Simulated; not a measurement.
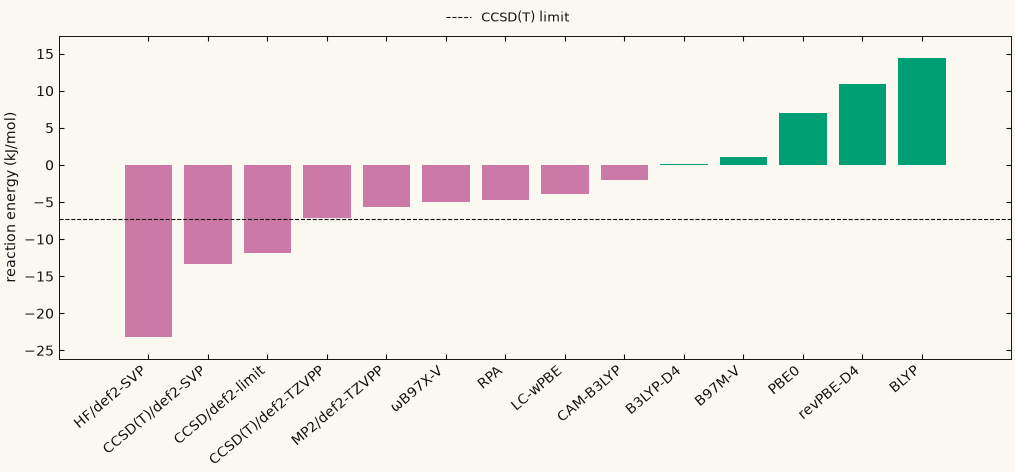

Electronic reaction energy of CH₃BClF (BC(F)Cl) + CH₆Si (C[SiH3]) → C₂H₈BFSi (BC(F)C[SiH3]) + HCl (Cl) (SMILES in brackets) at several levels (functionals in def2-TZVPP unless a basis is named), isolated molecules at PBE0-D4 triple-zeta geometries, minima by their frequencies, no zero-point or thermal terms. The line is frozen-core CCSD(T) at the basis limit (MP2 extrapolated from triple and quadruple zeta, plus CCSD(T) less MP2 in a smaller set). RPA holds a correlation term that converges slowly with the basis, so part of the distance to the limit is basis error. No dispersion term is added to LC-wPBE, CAM-B3LYP, PBE0 and BLYP. The distance of HF/def2-SVP, CCSD(T)/def2-SVP, CCSD(T)/def2-TZVPP and MP2/def2-TZVPP to the limit includes basis error.

Question: What do zero-point energy and temperature add?

Answer: Zero-point change −7.0 kJ/mol; at 298.15 K and 1 bar the CCSD(T) limit plus thermal terms gives an enthalpy of reaction of −11.6 and a free energy of −9.3 kJ/mol (harmonic PBE0-D4 modes, ideal gas).

Question: Give the values.

Answer:
| level | kJ/mol | less CCSD(T) limit |
| --- | --- | --- |
| HF/def2-SVP | −23.2 | −15.9 |
| CCSD(T)/def2-SVP | −13.3 | −6.1 |
| CCSD/def2-limit | −11.9 | −4.7 |
| CCSD(T)/def2-TZVPP | −7.2 | 0.1 |
| MP2/def2-TZVPP | −5.6 | 1.6 |
| ωB97X-V | −5.0 | 2.3 |
| RPA | −4.8 | 2.5 |
| LC-wPBE | −3.9 | 3.3 |
| CAM-B3LYP | −2.0 | 5.2 |
| B3LYP-D4 | 0.1 | 7.4 |
| B97M-V | 1.1 | 8.3 |
| PBE0 | 7.1 | 14.3 |
| revPBE-D4 | 10.9 | 18.1 |
| BLYP | 14.4 | 21.6 |
| CCSD(T) limit | −7.2 | 0.0 |

Caveats: one conformer of each flexible molecule.
